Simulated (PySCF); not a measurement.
C3H12N2Si

```yaml
atoms:
  - { symbol: C, position_ang: [-1.9259, -1.0959, 0.1468] }
  - { symbol: C, position_ang: [-1.2630, 0.2734, 0.1319] }
  - { symbol: N, position_ang: [-0.1452, 0.2983, -0.7991] }
  - { symbol: C, position_ang: [0.4021, 1.6326, -0.9485] }
  - { symbol: N, position_ang: [0.8420, -0.6465, -0.4370] }
  - { symbol: Si, position_ang: [1.9141, -0.6032, 0.9110] }
  - { symbol: H, position_ang: [-2.7920, -1.0835, 0.8032] }
  - { symbol: H, position_ang: [-1.2250, -1.8464, 0.5012] }
  - { symbol: H, position_ang: [-2.2453, -1.3630, -0.8570] }
  - { symbol: H, position_ang: [-0.9414, 0.5455, 1.1505] }
  - { symbol: H, position_ang: [-1.9763, 1.0259, -0.2132] }
  - { symbol: H, position_ang: [1.2546, 1.5837, -1.6239] }
  - { symbol: H, position_ang: [-0.3592, 2.2754, -1.3880] }
  - { symbol: H, position_ang: [0.7315, 2.0668, 0.0061] }
  - { symbol: H, position_ang: [1.1083, -1.1806, -1.2516] }
  - { symbol: H, position_ang: [2.8695, 0.5167, 0.9200] }
  - { symbol: H, position_ang: [1.1220, -0.5178, 2.1408] }
  - { symbol: H, position_ang: [2.6207, -1.8752, 0.7952] }
```

Geometry: GFN2-xTB.

Computed with PBE0/pcSseg-1, SCF density, gas phase, non-relativistic in PySCF.

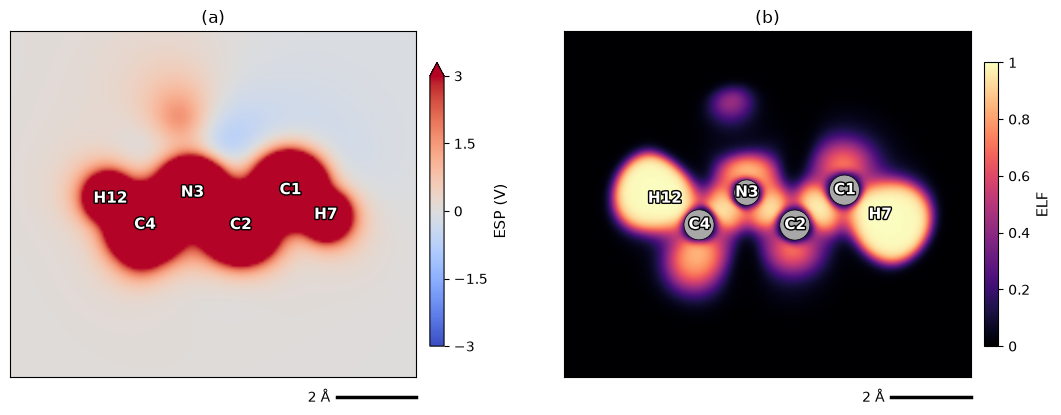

Figure 1. (a) electrostatic potential; (b) ELF on the plane of atoms C1, C2 and N3. Grey discs cover the atomic cores in the ELF map.

What do the fields say about this system?

Answer. The plane passes through C, N and H nuclei. C–N (1.45 Å): the ELF peaks at about 0.95 between the atoms, as expected for localised, covalent bonding. C–C (1.52 Å): the ELF peaks at about 0.95 between the atoms; a covalent bond. C–H (1.09 Å): the ELF climbs to about 1 towards the hydrogen, as it does in any bond to H: a covalent bond by its length. In this plane, outside the dense part of the molecule, the potential is most negative (−0.7 V) near N5, which lies off the plane.

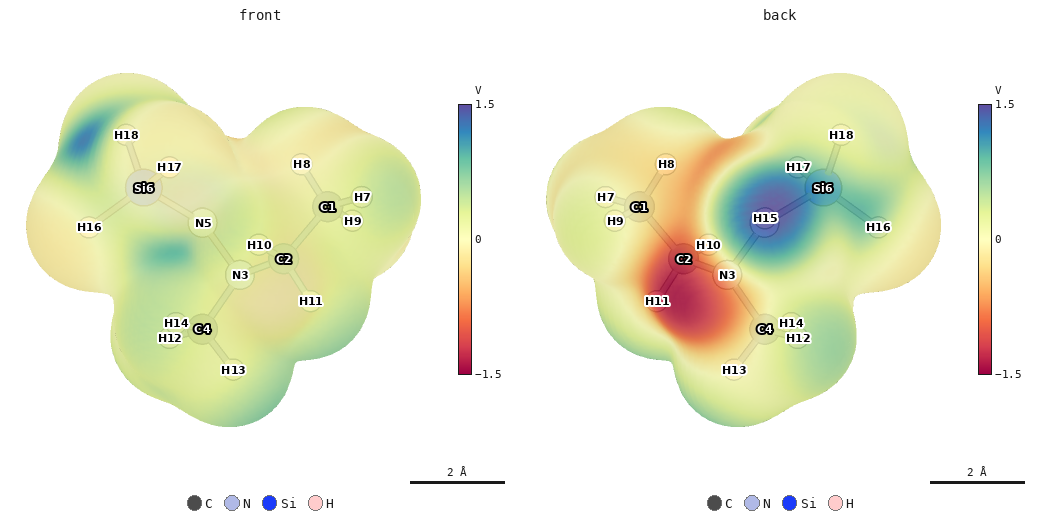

Figure 2. The molecular electrostatic potential painted on the density surface at 0.002 e/bohr³, seen from the front and from behind; the colour scale runs from red (negative) to blue (positive).

Describe the electrostatic potential map.

Answer. The most negative region (about −1.4 V, or −32 kcal/mol for a unit charge) lies over N3, the most positive (about +1.4 V, or +32 kcal/mol for a unit charge) over H15. N3 is a likely acceptor of a hydrogen bond.

How polar is the molecule by this calculation?

Answer. Its dipole moment is 0.53 D.

Run time: the PBE0/pcSseg-1 NMR shielding run behind this (18 atoms in its input) took 72 s of wall time on one thread (processor not recorded).
